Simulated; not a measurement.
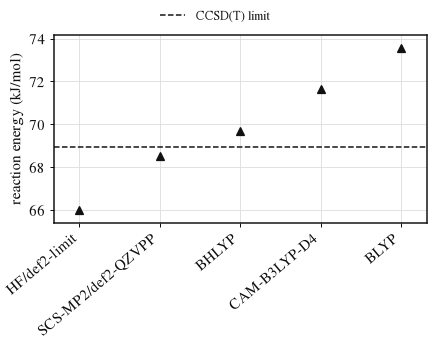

Electronic reaction energy of Si₂H₄O₂ (O[Si]O[SiH3]) [singlet] + C₃H₁₀Si (CC(C)[SiH3]) → C₃H₈OSi (CC(C)[Si]O) [singlet] + Si₂H₆O ([SiH3]O[SiH3]) (SMILES in brackets) at several levels (functionals in def2-TZVPP unless a basis is named), isolated molecules at PBE0-D4 triple-zeta geometries, minima by their frequencies, no zero-point or thermal terms. The line is frozen-core CCSD(T) at the basis limit (MP2 extrapolated from triple and quadruple zeta, plus CCSD(T) less MP2 in a smaller set). No dispersion term is added to BHLYP and BLYP. The distance of SCS-MP2/def2-QZVPP to the limit includes basis error.

Question: What range do the values span, the line included?

Answer: From 66.0 kJ/mol (HF/def2-limit) to 73.6 kJ/mol (BLYP).

Question: Give the values.

Answer:
```
             level  kJ/mol  less CCSD(T) limit
     HF/def2-limit    66.0                −2.9
SCS-MP2/def2-QZVPP    68.5                −0.4
             BHLYP    69.7                 0.7
      CAM-B3LYP-D4    71.7                 2.7
              BLYP    73.6                 4.6
     CCSD(T) limit    68.9                 0.0
```

Note: one conformer of each flexible molecule.
